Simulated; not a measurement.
# 3-layer puckered SnS (AB) in a perpendicular field

What dipole does a perpendicular field induce in the 3-layer puckered SnS (AB), and does the gap follow? A positive field points along +c.

Calculated with an electronic-structure code; plane-wave DFT, PBE-D3(BJ), built-in PAW.

### 1. Set-up

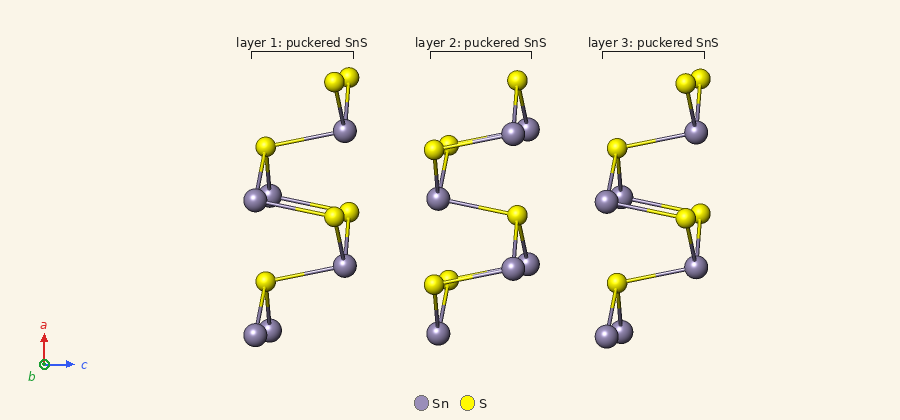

Start, viewed from the side, with the c axis across the page; tin purple, sulfur yellow. 2×1×1 cells are drawn. Some periodic images of atoms are drawn too.

The cell holds 12 atoms: 6 Sn and 6 S. Its edges and angles: a = 4.300 Å, b = 4.080 Å, c = 58.813 Å, α = 90.0°, β = 90.0°, γ = 90.0°. Regions: layer 1: puckered SnS, 4 atoms (2 Sn and 2 S); layer 2: puckered SnS, 4 atoms (2 Sn and 2 S); layer 3: puckered SnS, 4 atoms (2 Sn and 2 S). Vacuum lies along c.

Coordinates:

```cif
data_structure
_symmetry_space_group_name_H-M 'P 1'
_symmetry_Int_Tables_number 1
_cell_length_a 4.3000
_cell_length_b 4.0800
_cell_length_c 58.8128
_cell_angle_alpha 90.000
_cell_angle_beta 90.000
_cell_angle_gamma 90.000
_cell_volume 1031.81
loop_
_atom_site_label
_atom_site_type_symbol
_atom_site_fract_x
_atom_site_fract_y
_atom_site_fract_z
_atom_site_occupancy
Sn1 Sn 0.06000 0.00000 0.38172 1
S2 S 0.44000 0.50000 0.38342 1
S3 S 0.94000 0.00000 0.42487 1
Sn4 Sn 0.56000 0.50000 0.42657 1
Sn5 Sn 0.06000 0.50000 0.47758 1
S6 S 0.44000 0.00000 0.47928 1
S7 S 0.94000 0.50000 0.52072 1
Sn8 Sn 0.56000 0.00000 0.52242 1
Sn9 Sn 0.06000 0.00000 0.57343 1
S10 S 0.44000 0.50000 0.57513 1
S11 S 0.94000 0.00000 0.61658 1
Sn12 Sn 0.56000 0.50000 0.61828 1
```

### 2. Relaxing the slab

The starting cell is a guess, so the in-plane lattice and the atoms are relaxed first, with the slab cut off from its images along the normal.

input.yaml

```yaml
crystal:
  lattice:
    - [4.3, 0.0, 0.0]
    - [0.0, 4.08, 0.0]
    - [0.0, 0.0, 58.8128000009]
  atoms:
    - { symbol: Sn, position: [0.06, 0.0, 0.3817196257] }
    - { symbol: S, position: [0.44, 0.5, 0.3834199358] }
    - { symbol: S, position: [0.94, 0.0, 0.4248666957] }
    - { symbol: Sn, position: [0.56, 0.5, 0.4265670058] }
    - { symbol: Sn, position: [0.06, 0.5, 0.4775763099] }
    - { symbol: S, position: [0.44, 0.0, 0.4792766201] }
    - { symbol: S, position: [0.94, 0.5, 0.5207233799] }
    - { symbol: Sn, position: [0.56, 0.0, 0.5224236901] }
    - { symbol: Sn, position: [0.06, 0.0, 0.5734329942] }
    - { symbol: S, position: [0.44, 0.5, 0.5751333043] }
    - { symbol: S, position: [0.94, 0.0, 0.6165800642] }
    - { symbol: Sn, position: [0.56, 0.5, 0.6182803743] }
  periodic: [true, true, false]
kpoints:
  mp_grid: { grid: [8, 8, 1] }
hamiltonian:
  xc: pbe
  dispersion: d3bj
scf:
  occupations: { method: fermi_dirac, width: 0.05 }
  convergence: { dr2_threshold: 1.0e-09 }
relax:
  f_tol: 0.004
  max_steps: 90
  cell: {}
output:
  write_potential: true
  write_density: true
  volumetric_format: npy
```

Run with:

```console
> dft run input.yaml --threads 4 --pin off --max-ram 8192MiB --backend cpu --events-out ev --progress --plain --runs-dir out
```

Numbers of over 12 decimals in the logs are rounded to 6 here.

What it wrote:

```text
Warning: relax.cell: scf.convergence.dr2_threshold = 1e-9 eV is looser than the 2.09855513149e-10 eV advised for a relaxation that steers and ends on the stress (1e-10 eV for each atom of the cell: 12, times the square of relax.cell.stress_2d_tol = 0.05 N/m over 23.9 Å (the atoms' height at the walk's start and 5 Å past either face), 2.091e-2 GPa, over a crystal's default 0.05). What an SCF threshold leaves in a stress goes as its square root, and in the free energy as the threshold itself, and one threshold admits the most on a small cell: [figures from the program's tests cut] Set scf.convergence.dr2_threshold to 2.09855513149e-10 eV or tighter. [rest of the remark cut]
Engine: dft, x86_64-unknown-linux-gnu
Pseudopotentials: kind: paw
Pseudopotential: Sn, paw, valence charge 14, recommended cutoff 420 eV (normal), Sn.paw
Pseudopotential: S, paw, valence charge 6, recommended cutoff 420 eV (normal), S.paw
Functional definition: PBE
  parameter kappa = 0.804
  parameter beta = 0.066725
  exchange = pbe_x(kappa = kappa, mu = beta*pi^2/3)
  correlation = pbe_c(beta = beta)
Crystal: 12 atoms, lattice volume = 1031.812 Å³
Basis set: ecut = 420 eV, 20115 PW (Γ), exchange–correlation on 60×60×800 points (8 copies of the dense FFT grid, shifted against one another)
Bands: 72, of which v1, the nominal top of the filled ones, is band 60 counted from 1 (59 counted from 0)
Symmetry: 4 space group operations
Space group: Pmn21 (ITA 31), of the structure as read, at distance tolerance 1.0e-4 Å
k-points: 25 of 64 (time reversal used)
Non-local potential: Sn, projectors of the file, l = 0: 2, l = 1: 2, l = 2: 2, l = 3: 2
Non-local potential: S, projectors of the file, l = 0: 2, l = 1: 2, l = 2: 2
PAW form: soft (Blöchl's): semilocal exchange-correlation on the pseudo side does not see the compensation charge
PAW one-centre angular grid: Sn, 590 points (default); XC on 64 Gauss nodes
PAW one-centre angular grid: S, 110 points (default); XC on 64 Gauss nodes
Initial density: superposition of atomic densities (neutral atoms: chi_scale 0, normalization atom), corrected by the library's trained network
Initial wavefunctions: pseudopotential atomic-orbital guess
Functional: x = pbe(κ = 0.804, μ = 0.219515), c = pbe(β = 0.066725)
SCF iter   1: F=—  HF=-41565.905345 eV  |F-HF|=—  |Δ(HF+E_count)|=         —  Δρ=1.06e-3  dr2=3.96e-2  ethr=1.77e-3  ⟨swp⟩=11.9  Hψ=10496  notcnv=0  defer=9
preconditioner: auto → Resta (q_TF=auto, 1.906 Å⁻¹)  ε∞=1.6  [insulator: Δε(μ)=1.297 eV  Ē_g=16.266 eV  σ=0.050 eV  W_gap=1.00  n_scr=122 (ndim 8)  ℏωp=12.7 eV  f_vac=0.694  D(μ)=0.00/eV (n_scr^D=0)  ε∞_Penn≈1.6  vacuum switching on, ρ_ref=1.9e-2 e/Å³]
SCF iter   2: F=—  HF=-41565.908544 eV  |F-HF|=—  |Δ(HF+E_count)|=   3.20e-3  Δρ=8.34e-4  dr2=9.15e-2  ethr=3.30e-5  ⟨swp⟩=4.6  Hψ=4994  notcnv=0  defer=107
SCF iter   3: F=—  HF=-41565.900274 eV  |F-HF|=—  |Δ(HF+E_count)|=   8.27e-3  Δρ=4.13e-4  dr2=1.12e-2  ethr=3.30e-5  ⟨swp⟩=2.8  Hψ=2549  notcnv=0  defer=105
SCF iter   4: F=—  HF=-41565.899601 eV  |F-HF|=—  |Δ(HF+E_count)|=   6.73e-4  Δρ=1.77e-4  dr2=4.28e-4  ethr=9.32e-6  ⟨swp⟩=2.5  Hψ=2226  notcnv=0  defer=101
SCF iter   5: F=—  HF=-41565.899811 eV  |F-HF|=—  |Δ(HF+E_count)|=   2.10e-4  Δρ=4.83e-5  dr2=2.89e-5  ethr=3.57e-7  ⟨swp⟩=3.8  Hψ=4041  notcnv=0  defer=101
SCF iter   6: F=—  HF=-41565.900100 eV  |F-HF|=—  |Δ(HF+E_count)|=   2.89e-4  Δρ=1.70e-5  dr2=4.09e-6  ethr=2.41e-8  ⟨swp⟩=3.6  Hψ=3808  notcnv=0  defer=98
SCF iter   7: F=—  HF=-41565.900057 eV  |F-HF|=—  |Δ(HF+E_count)|=   4.25e-5  Δρ=7.22e-6  dr2=1.46e-6  ethr=3.41e-9  ⟨swp⟩=3.0  Hψ=3642  notcnv=0  defer=98
SCF iter   8: F=—  HF=-41565.900057 eV  |F-HF|=—  |Δ(HF+E_count)|=   3.54e-8  Δρ=2.49e-6  dr2=5.64e-8  ethr=1.22e-9  ⟨swp⟩=3.1  Hψ=2954  notcnv=0  defer=98
SCF iter   9: F=—  HF=-41565.900057 eV  |F-HF|=—  |Δ(HF+E_count)|=   6.54e-8  Δρ=8.60e-7  dr2=8.50e-9  ethr=4.70e-11  ⟨swp⟩=3.1  Hψ=3801  notcnv=0  defer=98
SCF iter  10: F=-41565.900057 eV  HF=-41565.900057 eV  |F-HF|=3.77e-9  |Δ(HF+E_count)|=   9.90e-9  Δρ=2.34e-7  dr2=4.38e-10  ethr=1.00e-12  ⟨swp⟩=9.6  Hψ=15579  notcnv=0
SCF 1 converged in 10 iterations: F = -41565.900057 eV  dr2 = 4.38e-10
  greatest PAW one-centre occupation: 0.992 electrons in one spin orbital (limit 2), on the Sn atom at site 3 (counted from 0), in its partial waves of l = 2
relax step   1: F+E_penalty+E_count = -41565.90005739 eV  Δ(F+E_penalty+E_count) = +0.000e0 eV  max|allowed force component| = 6.659e-1 eV/Å  Δτ_max = 0.0000 Å  P = +3.977 N/m  Ω = 1031.812 Å³  fix = [c, alpha, beta]  reactions: c +0.000 N/m  (10 SCF iters, accepted)
Crystal: 12 atoms, lattice volume = 1027.341 Å³
Basis set: ecut = 420 eV, 20063 PW (Γ), exchange–correlation on 60×60×800 points (8 copies of the dense FFT grid, shifted against one another)
Initial density: handed on by an earlier stage of this run
Initial wavefunctions: those handed on with the density
iter 1 solved again at ethr=2.64e-4 eV; its pass at ethr=3.10e-3 eV (dr2=3.17e-1 eV) is discarded
SCF iter   1: F=—  HF=-41566.436575 eV  |F-HF|=—  |Δ(HF+E_count)|=         —  Δρ=4.46e-3  dr2=3.17e-1  ethr=2.64e-4  ⟨swp⟩=3.8  Hψ=12756  notcnv=0  defer=1
preconditioner: auto → Resta (q_TF=auto, 1.908 Å⁻¹)  ε∞=1.6  [insulator: Δε(μ)=1.313 eV  Ē_g=16.013 eV  σ=0.050 eV  W_gap=1.00  n_scr=122 (ndim 8)  ℏωp=12.7 eV  f_vac=0.692  D(μ)=0.00/eV (n_scr^D=0)  ε∞_Penn≈1.6  vacuum switching on, ρ_ref=1.9e-2 e/Å³]
SCF iter   2: F=—  HF=-41566.368176 eV  |F-HF|=—  |Δ(HF+E_count)|=   6.84e-2  Δρ=2.53e-3  dr2=5.93e-2  ethr=2.64e-4  ⟨swp⟩=4.7  Hψ=4224  notcnv=0  defer=3
SCF iter   3: F=—  HF=-41566.364992 eV  |F-HF|=—  |Δ(HF+E_count)|=   3.18e-3  Δρ=1.14e-3  dr2=4.44e-2  ethr=4.94e-5  ⟨swp⟩=4.5  Hψ=3986  notcnv=0  defer=9
SCF iter   4: F=—  HF=-41566.370830 eV  |F-HF|=—  |Δ(HF+E_count)|=   5.84e-3  Δρ=7.62e-4  dr2=9.69e-2  ethr=3.70e-5  ⟨swp⟩=4.2  Hψ=2951  notcnv=0  defer=37
SCF iter   5: F=—  HF=-41566.362393 eV  |F-HF|=—  |Δ(HF+E_count)|=   8.44e-3  Δρ=3.29e-4  dr2=1.35e-2  ethr=3.70e-5  ⟨swp⟩=2.0  Hψ=2214  notcnv=0  defer=43
SCF iter   6: F=—  HF=-41566.361277 eV  |F-HF|=—  |Δ(HF+E_count)|=   1.12e-3  Δρ=8.94e-5  dr2=4.74e-4  ethr=1.13e-5  ⟨swp⟩=2.6  Hψ=2227  notcnv=0  defer=43
SCF iter   7: F=—  HF=-41566.361291 eV  |F-HF|=—  |Δ(HF+E_count)|=   1.41e-5  Δρ=4.68e-5  dr2=2.63e-5  ethr=3.95e-7  ⟨swp⟩=3.2  Hψ=3567  notcnv=0  defer=41
SCF iter   8: F=—  HF=-41566.361430 eV  |F-HF|=—  |Δ(HF+E_count)|=   1.39e-4  Δρ=1.88e-5  dr2=2.97e-6  ethr=2.19e-8  ⟨swp⟩=2.9  Hψ=3390  notcnv=0  defer=41
[...]
relax step   6: F+E_penalty+E_count = -41566.42606613 eV  Δ(F+E_penalty+E_count) = -8.409e-4 eV  max|allowed force component| = 1.143e-2 eV/Å  Δτ_max = 0.0248 Å  P = +0.277 N/m  Ω = 985.928 Å³  energy of the carried Pulay correction = +2.724e-3 eV  fix = [c, alpha, beta]  reactions: c +0.000 N/m  (10 SCF iters, accepted)
[...]
relax step   7: F+E_penalty+E_count = -41566.42650020 eV  Δ(F+E_penalty+E_count) = -4.341e-4 eV  max|allowed force component| = 3.945e-3 eV/Å  Δτ_max = 0.0059 Å  P = +0.012 N/m  Ω = 989.412 Å³  energy of the carried Pulay correction = +2.513e-3 eV  fix = [c, alpha, beta]  reactions: c +0.000 N/m  (9 SCF iters, accepted)
[...]
relax step   8: F+E_penalty+E_count = -41566.42648678 eV  Δ(F+E_penalty+E_count) = +1.342e-5 eV  max|allowed force component| = 2.581e-3 eV/Å  Δτ_max = 0.0043 Å  P = +0.015 N/m  Ω = 989.740 Å³  energy of the carried Pulay correction = +2.493e-3 eV  fix = [c, alpha, beta]  reactions: c +0.000 N/m  (8 SCF iters, accepted)
Basis set: ecut = 420 eV, 19309 PW (Γ), exchange–correlation on 60×54×800 points (8 copies of the dense FFT grid, shifted against one another)
Initial wavefunctions: pseudopotential atomic-orbital guess (no wavefunctions were taken with the density)
iter 1 solved again at ethr=7.53e-7 eV; its pass at ethr=3.10e-3 eV (dr2=9.04e-4 eV) is discarded
SCF iter   1: F=—  HF=-41566.424086 eV  |F-HF|=—  |Δ(HF+E_count)|=         —  Δρ=2.03e-5  dr2=5.70e-7  ethr=7.53e-7  ⟨swp⟩=5.8  Hψ=17466  notcnv=0
eigensolver tolerance schedule: the retry pair's looser diagonalisation over-reported the residual by 1584.39 of it (diagonalisation noise at 0.63 of the residual, at the tolerance the schedule requests for it); recorded, not acted on — ethr = c·dr2/N_el stays at c = 1.0e-1
SCF iter   2: F=—  HF=-41566.424446 eV  |F-HF|=—  |Δ(HF+E_count)|=   3.61e-4  Δρ=1.02e-5  dr2=1.43e-7  ethr=4.75e-10  ⟨swp⟩=4.8  Hψ=5748  notcnv=0
SCF iter   3: F=—  HF=-41566.424447 eV  |F-HF|=—  |Δ(HF+E_count)|=   5.11e-7  Δρ=1.46e-6  dr2=1.43e-8  ethr=1.20e-10  ⟨swp⟩=2.8  Hψ=3575  notcnv=0
SCF iter   4: F=—  HF=-41566.424447 eV  |F-HF|=—  |Δ(HF+E_count)|=   7.50e-9  Δρ=4.84e-7  dr2=1.28e-8  ethr=1.19e-11  ⟨swp⟩=3.4  Hψ=3981  notcnv=0
SCF iter   5: F=—  HF=-41566.424447 eV  |F-HF|=—  |Δ(HF+E_count)|=  5.09e-11  Δρ=2.76e-7  dr2=1.15e-8  ethr=1.07e-11  ⟨swp⟩=2.4  Hψ=2196  notcnv=0
SCF iter   6: F=—  HF=-41566.424447 eV  |F-HF|=—  |Δ(HF+E_count)|=  9.46e-10  Δρ=1.41e-7  dr2=2.21e-9  ethr=9.56e-12  ⟨swp⟩=1.6  Hψ=1919  notcnv=0
SCF iter   7: F=-41566.424447 eV  HF=-41566.424447 eV  |F-HF|=4.15e-10  |Δ(HF+E_count)|=  6.55e-11  Δρ=4.60e-8  dr2=6.93e-11  ethr=1.00e-12  ⟨swp⟩=17.0  Hψ=13769  notcnv=0
SCF 9 converged in 7 iterations: F = -41566.424447 eV  dr2 = 6.93e-11
relax step   9: F+E_penalty+E_count = -41566.42444663 eV  Δ(F+E_penalty+E_count) = +2.040e-3 eV  max|allowed force component| = 2.820e-3 eV/Å  Δτ_max = 0.0000 Å  P = +0.004 N/m  Ω = 989.740 Å³  fix = [c, alpha, beta]  reactions: c +0.000 N/m  stress off target by 4.15e-3 N/m on what of the cell is left free  SCF on the basis re-selected at this cell (its energy is not comparable with the rows above)  (7 SCF iters)
basis re-selected at this cell: Δ(F+E_penalty+E_count) = +2.040e-3 eV, ΔP = -0.011 N/m vs the last step (what re-selecting the basis moved, of the pressure what is left beyond the Pulay correction that the steps carried, after the strain that the cell walked since its last selection, with what the two solves' SCF thresholds leave and, on support functions, any second-order correction that the steps lacked; it is no measure of the basis error at this ecutwfc). The dense FFT grid was sized anew with the basis: this SCF ran on 30×27×400 points, the steps before it on 30×30×400, so part of this shift can come from that change (see relax.cell in the input reference). [rest of the remark cut]
WARN: The input density's exchange-correlation potential varies sharply where the density is thin. Do not read a vacuum level from v_tot or v_xc, or from such a field of the output density. On a cell that repeats whose density bears no net charge and no dipole along the vacuum's axis use v_es (v_loc + v_h of the components); under efield.dipole_correction with no amplitude use v_es + v_field, which holds any external [...]
SCF converged after 7 iterations
Free energy (F): -41566.424447 eV
Harris-Foulkes:  -41566.424447 eV  (|F-HF|=4.15e-10)
Internal energy: -41566.424444 eV  (E = F + TS)
E sigma→0 (E₀):  -41566.424445 eV
Entropy (-TS):   -0.000003 eV (-0.000 meV/atom)
Fermi energy:    -3.927133 eV
--- Per-component energies (eV) ---
  E_band       = -2115.388438
  E_kinetic    = 1752.364176
  E_local      = -713457.724014  (includes V_loc(G=0)·N_el)
  E_nonlocal   = -24.697841
  E_hartree    = 356426.118359
  E_xc         = -2881.822132
  E_vxc        = -1103.564493  (∫ρ·V_xc dr)
  E_paw        = -28403.118701  (= ΣΔE_a)
  E_vpaw       = -2134.005726  (= ΣTr[D̂ρ^β])
  E_aug_tail   = 0.000007  (compensation charges beyond the density's cutoff)
  E_ewald      = 345026.105935
  E_disp       = -3.650234  (pairwise vdW)
  E_smearing   = -0.000003  (= −TS)
  E_closure    = 0.000000  (closes the sum)
  Σ components = -41566.424447   (vs F -41566.424447, Δ=0.00e0)
--- Forces (eV/Å), atoms counted from 1 ---
  atom   1  Sn    -0.00197865    -0.00000000    -0.00281966
  atom   2  S     -0.00002456     0.00000000     0.00176086
  atom   3  S      0.00256870     0.00000000     0.00109752
  atom   4  Sn     0.00016801    -0.00000000    -0.00067485
  atom   5  Sn    -0.00099075    -0.00000000     0.00169312
  atom   6  S      0.00025713     0.00000000    -0.00143998
  atom   7  S      0.00025713     0.00000000     0.00143998
  atom   8  Sn    -0.00099075    -0.00000000    -0.00169312
  atom   9  Sn     0.00016801    -0.00000000     0.00067485
  atom  10  S      0.00256870     0.00000000    -0.00109752
  atom  11  S     -0.00002456     0.00000000    -0.00176086
  atom  12  Sn    -0.00197865    -0.00000000     0.00281966
  max |Σ_I F_I| component: 2.32e-7 eV/Å
--- 2D stress c σ (N/m, compression-positive) ---
        0.004145      -0.000000       0.000000
       -0.000000       0.003989       0.000000
        0.000000       0.000000       0.000000
  P = ½ c Tr σ = 0.0041 N/m
--- Band table (eV; the first three rows and the last of 25) ---
  k-point 0: bands = [... 56 lower, -6.3140, -4.9393, -4.7854, -4.7746, -3.4348, -2.4318, -1.3428, -1.2743, ... 8 higher]
  k-point 1: bands = [... 56 lower, -5.8545, -4.9901, -4.8892, -4.8418, -3.3042, -2.3464, -1.3412, -1.3314, ... 8 higher]
  k-point 2: bands = [... 56 lower, -5.3323, -5.2183, -5.0570, -4.9813, -2.8867, -2.5146, -2.1164, -2.1144, ... 8 higher]
  k-point 24: bands = [... 56 lower, -6.2185, -6.2185, -6.1170, -6.1170, -1.5996, -1.5996, -1.4307, -1.4307, ... 8 higher]
  the weakly bound empty levels are not read free of the cell's end (no_gap_told)
--- Relaxed structure (8 steps of the walk, 8 accepted, 1 SCFs on fresh bases) ---
  F+E_penalty+E_count = -41566.42444663 eV   max|allowed force component| = 2.820e-3 eV/Å   (the final SCF, on the basis selected at the relaxed cell)
  cell:  # Å, volume = 989.7397 Å³
    - [4.168109, 0.0, 0.0]
    - [0.0, 4.037477, 0.0]
    - [0.0, 0.0, 58.8128000009]
  atoms:
    - { symbol: Sn, position: [0.026584, 0, 0.379384] }
    - { symbol: S, position: [0.466725, 0.500000, 0.384756] }
    - { symbol: S, position: [0.967388, 0, 0.423293] }
    - { symbol: Sn, position: [0.533304, 0.500000, 0.428735] }
    - { symbol: Sn, position: [0.037169, 0.500000, 0.475267] }
    - { symbol: S, position: [0.468829, 0, 0.480592] }
    - { symbol: S, position: [0.968829, 0.500000, 0.519408] }
    - { symbol: Sn, position: [0.537169, 0, 0.524733] }
    - { symbol: Sn, position: [0.033304, 0, 0.571265] }
    - { symbol: S, position: [0.467388, 0.500000, 0.576707] }
    - { symbol: S, position: [0.966725, 0, 0.615244] }
    - { symbol: Sn, position: [0.526584, 0.500000, 0.620616] }
```

Wall time 6.4 min (4 threads of AMD EPYC 7R43, shared host); peak memory 2.8 GiB; 25 min of CPU time.

Step by step:

```csv
step,energy less that of the first step (eV),largest force component (eV/Å),volume (Å³)
1,0.0000,0.6659,1031.81
2,-0.4613,0.2613,1027.34
3,-0.5070,0.0742,1011.62
4,-0.5098,0.0856,996.39
5,-0.5252,0.0431,990.43
6,-0.5260,0.0114,985.93
7,-0.5264,0.0039,989.41
8,-0.5264,0.0026,989.74
9*,-0.5244,0.0028,989.74
```

Relaxation steps marked * repeat the geometry before them on a plane-wave basis chosen anew for their cell, so energy and pressure can jump there.

The run keeps the 4 symmetry operations that it works with, so distortions that break them were not tested.

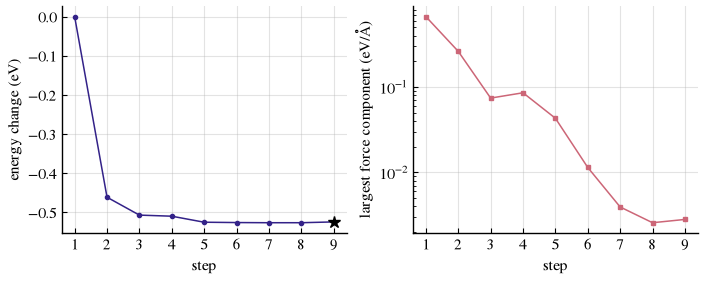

Energy and largest force along the relaxation. Stars mark steps on a basis chosen anew.

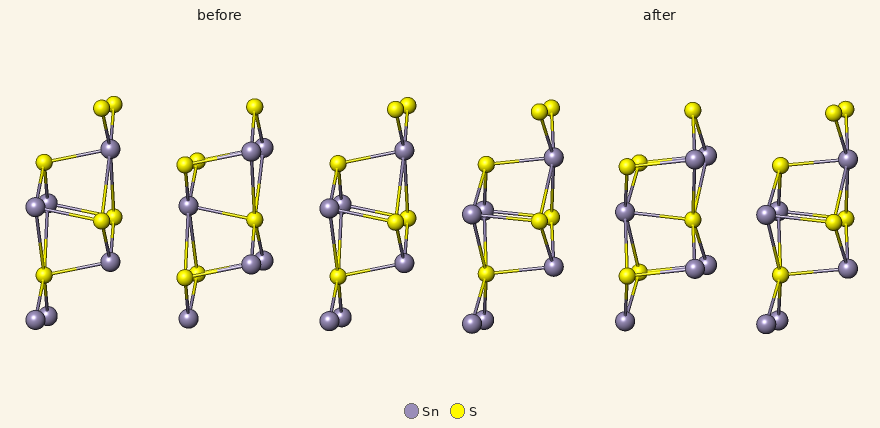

Before and after, at one scale.

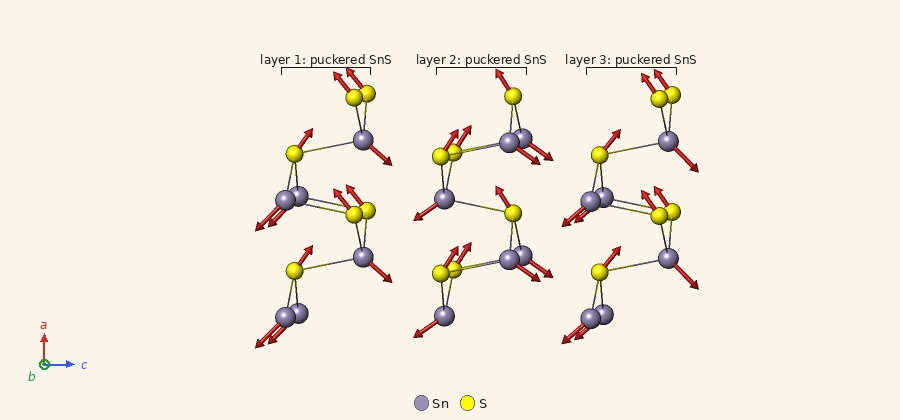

Displacements in the relaxation, exaggerated, measured against the changing cell; the longest in the cell stands for 0.20 Å. 2×1×1 cells are drawn. Some periodic images of atoms are drawn too.

```csv
cell as run,before,after,change
a (Å),4.300,4.168,-3.1 %
b (Å),4.080,4.037,-1.0 %
```

The atoms that moved most (Å, along periodic axes as changes of fractional coordinates times the final cell, across vacuum about the mean position):

```csv
atom,dx,dy,dz,length
Sn12,-0.139,0.000,0.137,0.196
Sn1,-0.139,0.000,-0.137,0.196
Sn9,-0.111,0.000,-0.127,0.169
Sn4,-0.111,0.000,0.127,0.169
Sn5,-0.095,0.000,-0.136,0.166
Sn8,-0.095,0.000,0.136,0.166
S10,0.114,0.000,0.093,0.147
S3,0.114,0.000,-0.093,0.147
```

The lattice constant a goes from 4.300 to 4.168 Å.

(Part 1 of 3 ends here.)

[Logs are printed without paths, hosts, clocks, repeated set-up lines and the standing remarks that a program may print on its own settings, such as how far it seeks lower states.]

[Hosts, paths, dates, database ids (printed as entryN), source tags and the programs' standing remarks are cut or masked in the printed files.]

[Maps of the electrostatic potential energy from the program leave out the sawtooth potential of an applied field or a dipole correction, so their vacuum need not be flat; planar profiles and work functions include it.]
